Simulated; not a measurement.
**Changed inputs in constrained RPA: CrBr2 (1T sheet)**

Wanted: the sensitivity and cost of U and J for CrBr2 (1T sheet).

Main program and level: unnamed code; constrained RPA on LDA, plane waves, PAW.

## (1) Starting point

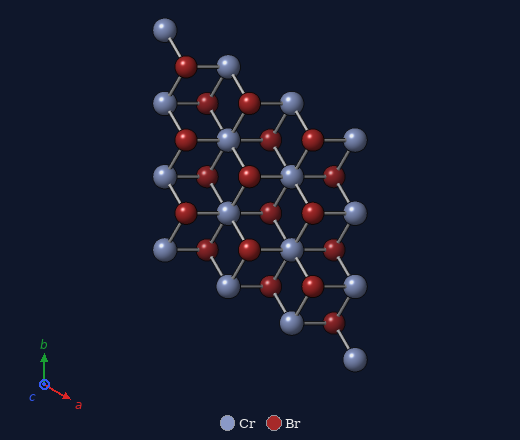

The cell as given, from above (chromium light blue, bromine red). 3×3×1 cells are drawn. Some periodic images of atoms are drawn too.

The cell holds 3 atoms: 1 Cr and 2 Br. Cell: a = 3.356 Å, b = 3.356 Å, c = 30.018 Å, α = 90.0°, β = 90.0°, γ = 120.0°. Vacuum lies along c.

Structure file:

```cif
data_structure
_symmetry_space_group_name_H-M 'P 1'
_symmetry_Int_Tables_number 1
_cell_length_a 3.3558
_cell_length_b 3.3558
_cell_length_c 30.0176
_cell_angle_alpha 90.000
_cell_angle_beta 90.000
_cell_angle_gamma 120.000
_cell_volume 292.74
loop_
_atom_site_label
_atom_site_type_symbol
_atom_site_fract_x
_atom_site_fract_y
_atom_site_fract_z
_atom_site_occupancy
Cr1 Cr 0.00000 0.00000 0.31829 1
Br2 Br 0.33333 0.66667 0.36833 1
Br3 Br 0.66667 0.33333 0.26826 1
```

The structure was relaxed with LDA. The structure was generated from a model, not taken from a measurement. The runs that relaxed it are not among those shown. The program's search for lower electronic states was switched off, so nothing shows that the state found is the lowest. The default PAW set here is soft_2. Its files were made with PBE. The Coulomb interaction is cut off across the vacuum.

## (2) Base: Cr t2g, bands v2 to c1, 6×6×1 mesh, medium accuracy

Constrained RPA screens the interaction with every transition except those inside the target bands, which a later many-body model would treat itself.

File input.yaml:

```yaml
crystal:
  lattice:
    - [0.0, 2.372879, 2.372879]
    - [2.372879, -2.372879, 0.0]
    - [17.33064614, 17.33064614, -17.33064614]
  atoms:
    - { symbol: Cr, position: [0.0, 0.0, 0.3182933598] }
    - { symbol: Br, position: [0.3333333333, 0.6666666667, 0.3683270118] }
    - { symbol: Br, position: [0.6666666667, 0.3333333333, 0.2682597077] }
  periodic: [true, true, false]
kpoints:
  mp_grid: { grid: [12, 12, 1] }
hamiltonian:
  xc: lda
scf:
  occupations: { method: gaussian, width: 0.08 }
  n_extra_bands: 19
  max_iter: 150
  lower_state_search: "off"
output:
  crpa:
    kmesh: [6, 6, 1]
    target_bands: [v2, c1]
    projections: [{ species: Cr, l: d, shell: 3, orbitals: [dxz, dyz, dxy] }]
  local_orbitals:
    kmesh: [12, 12, 1]
    orbitals: [{ species: Cr, l: d, shell: 3, orbitals: [dxz, dyz, dxy] }]
    window: { bands: [v2, c1] }
    seedname: lo
```

The run is started by

```bash
$ dft run input.yaml --threads 4 --pin off --max-ram 14745MiB --backend cpu --events-out ev --progress --plain --runs-dir out
```

Numbers of over 12 decimals in the logs are rounded to 6 here.

The log of the run:

```text
scf.n_extra_bands = 19 over 14 filled bands (N_el = 28.0): the run solves 33 bands
Engine: dft, aarch64-unknown-linux-gnu
Pseudopotentials: kind: paw
Pseudopotential: Cr, paw, valence charge 14, recommended cutoff 420 eV (normal), Cr.paw
Pseudopotential: Br, paw, valence charge 7, recommended cutoff 420 eV (normal), Br.paw
Functional definition: SPW92
  exchange = slater_x
  correlation = pw_c
Crystal: 3 atoms, lattice volume = 292.743 Å³
Basis set: ecut = 420 eV, 5801 PW (Γ)
Bands: 33, of which v1, the nominal top of the filled ones, is band 14 counted from 1 (13 counted from 0)
Symmetry: 12 space group operations
Space group: P-3m1 (ITA 164), of the structure as read, at distance tolerance 6.6e-5 Å
k-points: 19 of 144
Non-local potential: Cr, projectors of the file, l = 0: 3, l = 1: 2, l = 2: 3, l = 3: 1
Non-local potential: Br, projectors of the file, l = 0: 2, l = 1: 2, l = 2: 2
PAW form: soft (Blöchl's): semilocal exchange-correlation on the pseudo side does not see the compensation charge
PAW frozen core: Cr, regenerated for the run's functional, and the local potential with it (the file was generated under x = pbe(κ = 0.804, μ = 0.219515), c = pbe(β = 0.066725))
PAW frozen core: Br, regenerated for the run's functional, and the local potential with it (the file was generated under x = pbe(κ = 0.804, μ = 0.219515), c = pbe(β = 0.066725))
PAW one-centre angular grid: Cr, 590 points (default); XC on 64 Gauss nodes
PAW one-centre angular grid: Br, 110 points (default); XC on 64 Gauss nodes
Initial density: superposition of atomic densities (neutral atoms: chi_scale 0, normalization atom), corrected by the library's trained network
Initial wavefunctions: pseudopotential atomic-orbital guess
Functional: x = slater, c = lda
SCF iter   1: F=—  HF=-8711.149752 eV  |F-HF|=—  |Δ(HF+E_count)|=         —  Δρ=3.23e-3  dr2=2.51e-2  ethr=1.77e-3  ⟨swp⟩=11.9  Hψ=5279  notcnv=0  defer=139
preconditioner: auto → LDOS  [metal: Δε(μ)=0.030 eV  Ē_g=13.572 eV  σ=0.080 eV  W_gap=0.21  n_scr=16 (ndim 8)  ℏωp=9.7 eV  f_vac=0.765  D(μ)=6.17/eV (n_scr^D=18)  β→1.0]
SCF iter   2: F=—  HF=-8711.156703 eV  |F-HF|=—  |Δ(HF+E_count)|=   6.95e-3  Δρ=4.53e-3  dr2=2.76e-2  ethr=8.97e-5  ⟨swp⟩=3.5  Hψ=1385  notcnv=0  defer=246
SCF iter   3: F=—  HF=-8711.149155 eV  |F-HF|=—  |Δ(HF+E_count)|=   7.55e-3  Δρ=2.24e-3  dr2=5.93e-3  ethr=8.97e-5  ⟨swp⟩=2.1  Hψ=691  notcnv=0  defer=246
SCF iter   4: F=—  HF=-8711.147093 eV  |F-HF|=—  |Δ(HF+E_count)|=   2.06e-3  Δρ=3.43e-4  dr2=2.49e-4  ethr=2.12e-5  ⟨swp⟩=2.2  Hψ=548  notcnv=0  defer=246
SCF iter   5: F=—  HF=-8711.147054 eV  |F-HF|=—  |Δ(HF+E_count)|=   3.81e-5  Δρ=5.15e-5  dr2=4.27e-6  ethr=8.88e-7  ⟨swp⟩=3.3  Hψ=802  notcnv=0  defer=246
SCF iter   6: F=—  HF=-8711.147055 eV  |F-HF|=—  |Δ(HF+E_count)|=   9.14e-7  Δρ=1.07e-5  dr2=4.30e-7  ethr=1.53e-8  ⟨swp⟩=4.2  Hψ=1101  notcnv=0  defer=245
SCF iter   7: F=-8711.147056 eV  HF=-8711.147056 eV  |F-HF|=3.33e-8  |Δ(HF+E_count)|=   5.30e-7  Δρ=3.92e-6  dr2=4.75e-8  ethr=3.57e-10  ⟨swp⟩=19.3  Hψ=5419  notcnv=0
SCF 1 converged in 7 iterations: F = -8711.147056 eV  dr2 = 4.75e-8
[...]
NSCF: frozen V_eff on 22 k-points
NSCF: frozen V_eff on 7 k-points
[...]
cRPA screening: q 1/36
cRPA screening: q 2/36
cRPA screening: q 8/36 (q-point 3)
cRPA screening: q 14/36 (q-point 4)
cRPA screening: q 17/36 (q-point 8)
cRPA screening: q 23/36 (q-point 9)
cRPA screening: q 35/36 (q-point 15)
SCF converged after 7 iterations
Free energy (F): -8711.147056 eV
Harris-Foulkes:  -8711.147056 eV  (|F-HF|=3.33e-8)
Internal energy: -8711.129194 eV  (E = F + TS)
E sigma→0 (E₀):  -8711.138125 eV
Entropy (-TS):   -0.017862 eV (-5.954 meV/atom)
Fermi energy:    -4.127237 eV
--- Per-component energies (eV) ---
  E_band       = -649.265532
  E_kinetic    = 615.718974
  E_local      = -46916.595271  (includes V_loc(G=0)·N_el)
  E_nonlocal   = 230.472273
  E_hartree    = 23038.247172
  E_xc         = -661.505577
  E_vxc        = -388.096705  (∫ρ·V_xc dr)
  E_paw        = -5464.491425  (= ΣΔE_a)
  E_vpaw       = -267.235728  (= ΣTr[D̂ρ^β])
  E_aug_tail   = 0.000375  (compensation charges beyond the density's cutoff)
  E_ewald      = 20446.246137
  E_core_change = 0.778147  (= ΣΔE_core)
  E_smearing   = -0.017862  (= −TS)
  E_closure    = 0.000000  (closes the sum)
  Σ components = -8711.147056   (vs F -8711.147056, Δ=0.00e0)
--- Band table (eV; the first three rows and the last of 19) ---
  k-point 0: bands = [... 10 lower, -6.5490, -6.5490, -4.9232, -4.9232, -4.8930, -2.8621, -2.8621, -1.1886, ... 15 higher]
  k-point 1: bands = [... 10 lower, -7.1514, -6.7551, -4.9494, -4.7507, -4.7064, -3.1278, -2.9093, -0.9465, ... 15 higher]
  k-point 2: bands = [... 10 lower, -8.0177, -7.1654, -5.0733, -4.4465, -4.4295, -3.4629, -2.9878, -0.4262, ... 15 higher]
  k-point 18: bands = [... 10 lower, -9.0482, -9.0482, -4.3314, -4.1810, -4.1810, -3.0726, -3.0726, 1.0167, ... 15 higher]
  the weakly bound empty levels are not read free of the cell's end (no_gap_told)
--- cRPA (band scheme, projected local orbitals): target bands 13..15 (1-based), 3 Wannier function(s), 6×6×1 mesh, 30 bands' worth read of 35 solved, ecut_chi 136.0 eV, v(q+G=0) probe_charge, pair densities all_electron ---
  χ-basis size per q: N_G = 1035..1083
  window electrons = 4.0000, filled by tetrahedron_uncorrected; constrained ε̄⁻¹(q = 0, 0) head = 0.545380; min gauge Gram eig = 0.7734
  Kanamori averages over each shell's own Wannier functions (sites counted from 0, functions from 1):
    Site 0, 3D, 3 of 5 d orbitals (Wannier functions 1, 2, 3; wannier90's mr 2, 3, 5):
      screened: U = 3.0472 eV, U' = 2.2197 eV, J = 0.3907 eV
      screened, to within: U = 3.0e-3 eV, U' = 3.0e-3 eV, J = 5.2e-4 eV
      bare: V = 16.1124 eV, V' = 14.9601 eV, J = 0.5610 eV
  Hermiticity witness max|P − P†| over intra, direct and exchange elements: 3.55e-15 eV (screened), 2.58e-17 eV (bare)
  Reality witness max|Im| over intra, direct and exchange elements: 1.10e-16 eV (screened), 2.87e-17 eV (bare)
```

The job ended after 1.7 min (4 threads of Arm Neoverse V1, shared host; peak memory 1.7 GiB; 6.4 min of CPU time).

This step gave:

```yaml
u: 3.047 eV
u_prime_inter_orbital: 2.220 eV
j: 0.3907 eV
bare_v: 16.11 eV
bare_j: 0.5610 eV
stated_bound_on_u: 0.003000 eV
u_over_bare_v: 0.1891
electrons_in_the_window: 4
head_of_the_constrained_inverse_dielectric_matrix: 0.5454
least_eigenvalue_of_the_projection_s_overlap: 0.7734
target_functions: 3
bands_in_the_sums: 30
r_m_s_miss_of_the_model_bands: 0.001500 eV
width_of_the_target_bands: 1.861 eV
weight_of_the_projected_orbitals_in_the_window: 0.8927
```

On the Cr t2g shell, screening brings the on-site interaction from 16.1 eV down to U = 3.05 eV.

## (3) Changed: 9×9×1 mesh

input.yaml: that of step 2 with these lines changed.

```diff
@@ -21,9 +21,4 @@
   crpa:
-    kmesh: [6, 6, 1]
+    kmesh: [9, 9, 1]
     target_bands: [v2, c1]
     projections: [{ species: Cr, l: d, shell: 3, orbitals: [dxz, dyz, dxy] }]
-  local_orbitals:
-    kmesh: [12, 12, 1]
-    orbitals: [{ species: Cr, l: d, shell: 3, orbitals: [dxz, dyz, dxy] }]
-    window: { bands: [v2, c1] }
-    seedname: lo
```

The log of the run:

```text
[...]
Crystal: 3 atoms, lattice volume = 292.743 Å³
Basis set: ecut = 420 eV, 5801 PW (Γ)
Bands: 33, of which v1, the nominal top of the filled ones, is band 14 counted from 1 (13 counted from 0)
Symmetry: 12 space group operations
[...]
k-points: 19 of 144
[...]
SCF iter   1: F=—  HF=-8711.149752 eV  |F-HF|=—  |Δ(HF+E_count)|=         —  Δρ=3.23e-3  dr2=2.51e-2  ethr=1.77e-3  ⟨swp⟩=11.9  Hψ=5279  notcnv=0  defer=139
[...]
SCF iter   7: F=-8711.147056 eV  HF=-8711.147056 eV  |F-HF|=3.33e-8  |Δ(HF+E_count)|=   5.30e-7  Δρ=3.92e-6  dr2=4.75e-8  ethr=3.57e-10  ⟨swp⟩=19.3  Hψ=5419  notcnv=0
SCF 1 converged in 7 iterations: F = -8711.147056 eV  dr2 = 4.75e-8
[...]
NSCF: frozen V_eff on 12 k-points
[...]
cRPA screening: q 1/81
cRPA screening: q 2/81
cRPA screening: q 8/81 (q-point 3)
cRPA screening: q 14/81 (q-point 4)
cRPA screening: q 20/81 (q-point 5)
[...]
Internal energy: -8711.129194 eV  (E = F + TS)
E sigma→0 (E₀):  -8711.138125 eV
Entropy (-TS):   -0.017862 eV (-5.954 meV/atom)
Fermi energy:    -4.127237 eV
[...]
--- Band table (eV; the first three rows and the last of 19) ---
  k-point 0: bands = [... 10 lower, -6.5490, -6.5490, -4.9232, -4.9232, -4.8930, -2.8621, -2.8621, -1.1886, ... 15 higher]
  k-point 1: bands = [... 10 lower, -7.1514, -6.7551, -4.9494, -4.7507, -4.7064, -3.1278, -2.9093, -0.9465, ... 15 higher]
  k-point 2: bands = [... 10 lower, -8.0177, -7.1654, -5.0733, -4.4465, -4.4295, -3.4629, -2.9878, -0.4262, ... 15 higher]
  k-point 18: bands = [... 10 lower, -9.0482, -9.0482, -4.3314, -4.1810, -4.1810, -3.0726, -3.0726, 1.0167, ... 15 higher]
  the weakly bound empty levels are not read free of the cell's end (no_gap_told)
[...]
χ-basis size per q: N_G = 1033..1083
[...]
Site 0, 3D, 3 of 5 d orbitals (Wannier functions 1, 2, 3; wannier90's mr 2, 3, 5):
      screened: U = 3.0513 eV, U' = 2.2241 eV, J = 0.3903 eV
      screened, to within: U = 2.9e-3 eV, U' = 2.9e-3 eV, J = 5.0e-4 eV
      bare: V = 16.0785 eV, V' = 14.9278 eV, J = 0.5600 eV
[...]
[key lines of the parts left out:]
SCF converged after 7 iterations
Free energy (F): -8711.147056 eV
```

Elapsed: 4.9 min, on 4 threads; peak memory 1.8 GiB; 19 min of CPU time.

This step gave:

```
U                                                 : 3.051 eV
U prime (inter-orbital)                           : 2.224 eV
J                                                 : 0.3903 eV
bare V                                            : 16.08 eV
bare J                                            : 0.5600 eV
stated bound on U                                 : 0.002888 eV
U over bare V                                     : 0.1898
electrons in the window                           : 4.000
head of the constrained inverse dielectric matrix : 0.5575
least eigenvalue of the projection's overlap      : 0.7743
target functions                                  : 3
bands in the sums                                 : 30
width of the target bands                         : 1.861 eV
weight of the projected orbitals in the window    : 0.8927
```

On the Cr t2g shell, screening brings the on-site interaction from 16.1 eV down to U = 3.05 eV.

## (4) Changed: 3×3×1 mesh

input.yaml: that of step 3 with these lines changed.

```diff
@@ -21,3 +21,3 @@
   crpa:
-    kmesh: [9, 9, 1]
+    kmesh: [3, 3, 1]
     target_bands: [v2, c1]
```

The log of the run:

```text
[...]
Crystal: 3 atoms, lattice volume = 292.743 Å³
Basis set: ecut = 420 eV, 5801 PW (Γ)
Bands: 33, of which v1, the nominal top of the filled ones, is band 14 counted from 1 (13 counted from 0)
Symmetry: 12 space group operations
[...]
k-points: 19 of 144
[...]
the weakly bound empty levels are not read free of the cell's end (no_gap_told)
[...]
χ-basis size per q: N_G = 1053..1083
[...]
Site 0, 3D, 3 of 5 d orbitals (Wannier functions 1, 2, 3; wannier90's mr 2, 3, 5):
      screened: U = 3.5097 eV, U' = 2.6575 eV, J = 0.4043 eV
      screened, to within: U = 4.9e-3 eV, U' = 4.9e-3 eV, J = 6.3e-4 eV
      bare: V = 16.5077 eV, V' = 15.3335 eV, J = 0.5738 eV
[...]
[key lines of the parts left out:]
SCF converged after 7 iterations
Free energy (F): -8711.147056 eV
Fermi energy:    -4.127237 eV
```

Run time: 34 s. Hardware: 4 threads; peak memory 1.5 GiB; 2.1 min of CPU time.

This step gave:

- U: 3.510 eV
- U prime (inter-orbital): 2.658 eV
- J: 0.4043 eV
- bare V: 16.51 eV
- bare J: 0.5738 eV
- stated bound on U: 0.004816 eV
- U over bare V: 0.2126
- electrons in the window: 4.000
- head of the constrained inverse dielectric matrix: 0.5891
- least eigenvalue of the projection's overlap: 0.8285
- target functions: 3
- bands in the sums: 30
- width of the target bands: 1.861 eV
- weight of the projected orbitals in the window: 0.8927

On the Cr t2g shell, screening brings the on-site interaction from 16.5 eV down to U = 3.51 eV.

## (5) Changed: smooth pair densities

input.yaml: that of step 4 with these lines changed.

```diff
@@ -21,4 +21,5 @@
   crpa:
-    kmesh: [3, 3, 1]
+    kmesh: [6, 6, 1]
     target_bands: [v2, c1]
     projections: [{ species: Cr, l: d, shell: 3, orbitals: [dxz, dyz, dxy] }]
+    pair_densities: pseudo
```

The log of the run:

```text
[...]
Crystal: 3 atoms, lattice volume = 292.743 Å³
Basis set: ecut = 420 eV, 5801 PW (Γ)
Bands: 33, of which v1, the nominal top of the filled ones, is band 14 counted from 1 (13 counted from 0)
Symmetry: 12 space group operations
[...]
k-points: 19 of 144
[...]
the weakly bound empty levels are not read free of the cell's end (no_gap_told)
[...]
χ-basis size per q: N_G = 1035..1083
[...]
Site 0, 3D, 3 of 5 d orbitals (Wannier functions 1, 2, 3; wannier90's mr 2, 3, 5):
      screened: U = 3.0723 eV, U' = 2.2122 eV, J = 0.4048 eV
      screened, to within: U = 1.6e-3 eV, U' = 1.6e-3 eV, J = 1.9e-4 eV
      screened, sum over states alone: U = 3.3444 eV, U' = 2.2939 eV, J = 0.4795 eV
      bare: V = 16.1124 eV, V' = 14.9601 eV, J = 0.5610 eV
[...]
[key lines of the parts left out:]
SCF converged after 7 iterations
Free energy (F): -8711.147056 eV
Fermi energy:    -4.127237 eV
```

The job ended after 83 s (4 threads; peak memory 1.6 GiB).

Numbers from this step:

| Property | Result |
| --- | --- |
| U | 3.072 eV |
| U prime (inter-orbital) | 2.212 eV |
| J | 0.4048 eV |
| bare V | 16.11 eV |
| bare J | 0.5610 eV |
| stated bound on U | 0.001549 eV |
| U over bare V | 0.1907 |
| electrons in the window | 4 |
| head of the constrained inverse dielectric matrix | 0.5456 |
| least eigenvalue of the projection's overlap | 0.7734 |
| target functions | 3 |
| bands in the sums | 30 |
| width of the target bands | 1.861 eV |
| weight of the projected orbitals in the window | 0.8927 |

On the Cr t2g shell, screening brings the on-site interaction from 16.1 eV down to U = 3.07 eV.

## (6) Changed: sums over states

input.yaml: that of step 5 with these lines changed.

```diff
@@ -24,2 +24,4 @@
     projections: [{ species: Cr, l: d, shell: 3, orbitals: [dxz, dyz, dxy] }]
-    pair_densities: pseudo
+    accuracy: sum_over_states
+    n_empty_bands: 56
+    ecut_chi: 70
```

The log of the run:

```text
[...]
Crystal: 3 atoms, lattice volume = 292.743 Å³
Basis set: ecut = 420 eV, 5801 PW (Γ)
Bands: 33, of which v1, the nominal top of the filled ones, is band 14 counted from 1 (13 counted from 0)
Symmetry: 12 space group operations
[...]
k-points: 19 of 144
[...]
χ-basis size per q: N_G = 365..406
[...]
U and J over all bands: no bound (output.crpa.accuracy: sum_over_states); those below are of the sums over the bands read on the sphere of ecut_chi, with what the atoms add
[...]
Site 0, 3D, 3 of 5 d orbitals (Wannier functions 1, 2, 3; wannier90's mr 2, 3, 5):
      screened: U = 3.2491 eV, U' = 2.2838 eV, J = 0.4576 eV
      bare: V = 16.1124 eV, V' = 14.9601 eV, J = 0.5610 eV
[...]
[key lines of the parts left out:]
SCF converged after 7 iterations
Free energy (F): -8711.147056 eV
Fermi energy:    -4.127237 eV
```

Elapsed: 13 s, on 4 threads; peak memory 0.77 GiB.

This variant gives U = 3.25 eV against 3.05 eV. It is a finite sum over empty states with no bound on its error and stays out of the table below.

## (7) Changed: a keyword of another program

input.yaml: that of step 6 with these lines changed.

```diff
@@ -24,4 +24,2 @@
     projections: [{ species: Cr, l: d, shell: 3, orbitals: [dxz, dyz, dxy] }]
-    accuracy: sum_over_states
-    n_empty_bands: 56
-    ecut_chi: 70
+    NCRPA_BANDS: 1
```

The log of the run:

```text
Error: YAML parse error: error: line 25 column 5: unknown field `NCRPA_BANDS`, expected one of accuracy, bounded_pairs, pair_densities, n_empty_bands, n_guard_bands, ecut_chi, kmesh, target_bands, projections
  --> <input>:25:5
   |
23 |     target_bands: [v2, c1]
24 |     projections: [{ species: Cr, l: d, shell: 3, orbitals: [dxz, dyz,…
25 |     NCRPA_BANDS: 1
   |     ^ unknown field `NCRPA_BANDS`, expected one of accuracy, bounded_pairs, pair_densities, n_empty_bands, n_guard_bands, ecut_chi, kmesh, target_bands, projections
```

Wall time 0.02 s (4 threads); peak memory 0.023 GiB.

The input was rejected at the start.

The program's message: “Error: YAML parse error: error: line 25 column 5: unknown field `NCRPA_BANDS`, expected one of accuracy, bounded_pairs, pair_densities, n_empty_bands, n_guard_bands, ecut_chi, kmesh, target_bands, pro …”

The fault put into this input: a keyword of another program.

(Continued in part 2 of 2.)

[Paths, hosts, dates, memory and timing lines, banners, echoed tables and standing remarks are left out of the program output.]

[Logs are printed without paths, hosts, clocks, repeated set-up lines and the standing remarks that a program may print on its own settings, such as how far it seeks lower states.]

[Runs of the session that timed out or met a known fault of the program may be left out.]

[Hosts, paths, dates, database ids (printed as entryN), source tags and the programs' standing remarks are cut or masked in the printed files.]
